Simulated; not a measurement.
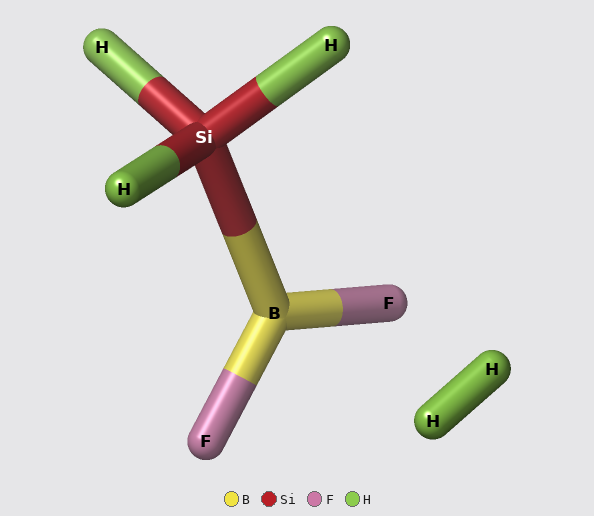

Rendered structure (stick style).

The computed structure is the end point of a PBE0-D4/def2-TZVP optimisation. No frequency run is at hand to confirm it as a minimum.

Which formula does it have?

BF₂H₅Si, 9 atoms: 1 boron, 2 fluorine, 5 hydrogen and 1 silicon. Judged by distances it falls into 2 fragments: BF2H3Si, H2.

Count the bonded pairs by element.

3 Si–H, 2 B–F, 1 B–Si, 1 H–H. Sticks follow a distance rule.

A run of the PBE0-D4/def2-TZVP calculation behind this (9 atoms in its input) took 2.1 min of wall time on 4 threads of Arm Neoverse V1. The host was shared, and the program was a development build.
